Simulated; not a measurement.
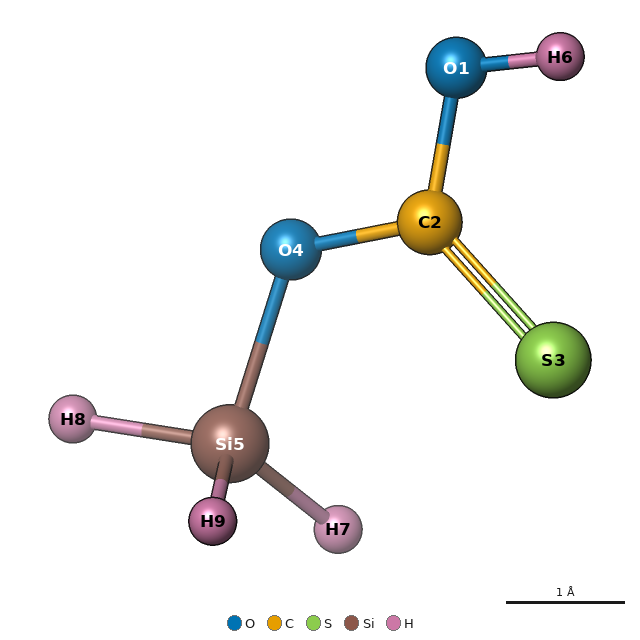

Orthographic view. Distant atoms are faded towards the background colour. The computed structure is the end point of a PBE-D4/def2-SVP optimisation. No frequency run is at hand to confirm it as a minimum.

Write a MOL file (V2000) with the atoms in numerical order, bonds sorted by atom number with the orders drawn, and coordinates in the frame of the picture: x right, y up, z towards the viewer, origin at the mean position.

```
CH4O2SSi
                    3D

  9  8  0  0  0  0  0  0  0  0999 V2000
    0.9100    2.1400    0.3700 O   0  0  0  0  0  0  0  0  0  0  0  0
    0.6800    0.8200    0.3000 C   0  0  0  0  0  0  0  0  0  0  0  0
    1.7400   -0.3500    0.8300 S   0  0  0  0  0  0  0  0  0  0  0  0
   -0.5000    0.5900   -0.2500 O   0  0  0  0  0  0  0  0  0  0  0  0
   -1.0200   -1.0600   -0.4500 Si  0  0  0  0  0  4  0  0  0  0  0  0
    1.8000    2.2300    0.7800 H   0  0  0  0  0  0  0  0  0  0  0  0
   -0.1000   -1.7900   -1.3700 H   0  0  0  0  0  0  0  0  0  0  0  0
   -2.3600   -0.8500   -1.0900 H   0  0  0  0  0  0  0  0  0  0  0  0
   -1.1600   -1.7200    0.8800 H   0  0  0  0  0  0  0  0  0  0  0  0
  1  2  1  0
  1  6  1  0
  2  3  2  0
  2  4  1  0
  4  5  1  0
  5  7  1  0
  5  8  1  0
  5  9  1  0
M  END
```

The calculation behind this (9 atoms in its input) took 14 s (wall time) on 4 threads of Arm Neoverse V1. The command was `dft run in.yaml --threads 4 --pin off --events-out ev --progress --plain --max-ram 10444MiB`. The host was shared, so the time is rough. The program was a development build.
